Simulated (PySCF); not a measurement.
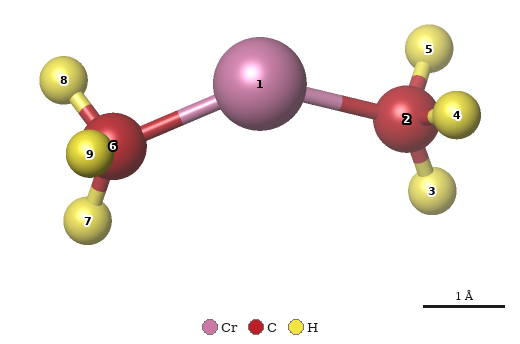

This is the input geometry for a relaxation of C2H6Cr. Style: ball-and-stick. Shown at a tilt.

The start comes from GFN2-xTB.

The calculation used PBE0-D3(BJ)/def2-SVP geometry optimisation, gas phase in PySCF.

```xyz
9

Cr    0.4773   -0.4273   -0.0003
C    -0.0392    0.0406    1.8516
H    -0.7942    0.7596    2.1687
H     0.9226    0.3600    2.3162
H    -0.3177   -0.9367    2.3074
C    -0.0435    0.0363   -1.8514
H    -0.8349    0.7148   -2.1695
H    -0.2696   -0.9548   -2.3088
H     0.8993    0.4073   -2.3138
```

### What does the optimiser find from here?

The largest moves after the best rigid fit, 0.46 Å, are those of H3 and H7. By element the largest moves are H 0.46 Å, Cr 0.21 Å, C 0.08 Å. Some distances before and after: Cr1–C2 1.979 → 1.998 Å, C2–H3 1.090 → 1.104 Å, C2–H4 1.115 → 1.108 Å. Bond angles that change, for instance: Cr1–C2–H3 127.5° → 108.9°, Cr1–C2–H4 103.4° → 111.9°, C2–Cr1–C6 138.7° → 130.9°. After 8 geometry steps the energy has fallen by 2.92 kcal/mol. The largest force component goes from 0.36 to 0.0079 eV/Å.

The structure at the end:

```xyz
9

Cr    0.6311   -0.5682    0.0000
C     0.0163   -0.0100    1.8169
H    -0.7841    0.7422    1.7071
H     0.8390    0.4291    2.4158
H    -0.3780   -0.8684    2.3966
C     0.0117   -0.0146   -1.8168
H    -0.8164    0.7070   -1.7070
H    -0.3448   -0.8785   -2.4127
H     0.8252    0.4615   -2.3998
```

After the run, drawn alike:

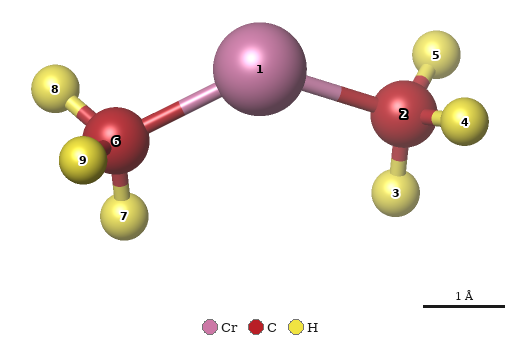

The PBE0-D3(BJ)/def2-SVP geometry optimisation behind this (9 atoms in its input) needed 20 s of wall time on one thread (processor not recorded).
